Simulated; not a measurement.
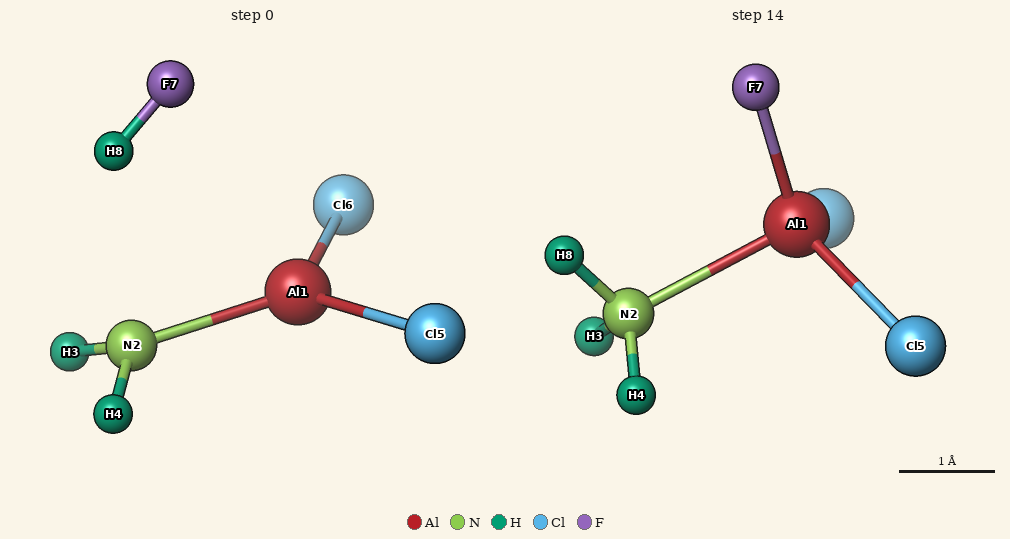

The structure of AlNH3Cl2F before (left) and after (right) a relaxation, at one scale.

Style: ball-and-stick. Shown from a free direction.

The run was meant to prepare an end point of a later path (reaction) calculation, from a guessed geometry; whether the relaxed structure still is that end point isn't judged here.

Method: RKS PBE0-D4/def2-SVP. Settings: no spin polarisation; force threshold 0.03 eV/Å; at most 50 steps.

Describe what moved and what it gained.

Answer. Over 14 geometry steps the energy falls by 55.6 kcal/mol. Largest force component: 1.7 eV/Å at the start, 0.03 eV/Å at the end. The atom that moves furthest after the best rigid fit is H8 (1.27 Å). By element the largest moves are H 1.27 Å, F 0.88 Å, Al 0.78 Å, N 0.38 Å, Cl 0.30 Å. Near-neighbour distances that change, for instance: F7–H8 0.929 → 2.685 Å, N2–H8 2.248 → 1.022 Å, Al1–F7 2.878 → 1.673 Å, Al1–N2 1.865 → 2.009 Å. New bonds form, among them: Al1–F7 (2.88 → 1.67 Å), N2–H8 (2.25 → 1.02 Å). Bonds break, among them: F7–H8 (0.93 → 2.68 Å). Among the angles between lasting bonds that change: N2–Al1–Cl6 119.2° → 101.6°, N2–Al1–Cl5 118.4° → 101.6°, Al1–N2–H3 119.8° → 111.1°. The run took 23 s on 2 threads of Intel(R) Xeon(R) 6975P-C (Granite Rapids), with other jobs on the host, peak memory 0.23 GiB.

Limits of the set-up: the start holds two separate molecules, 2.2 Å apart at their closest, whose relative position is a soft coordinate.
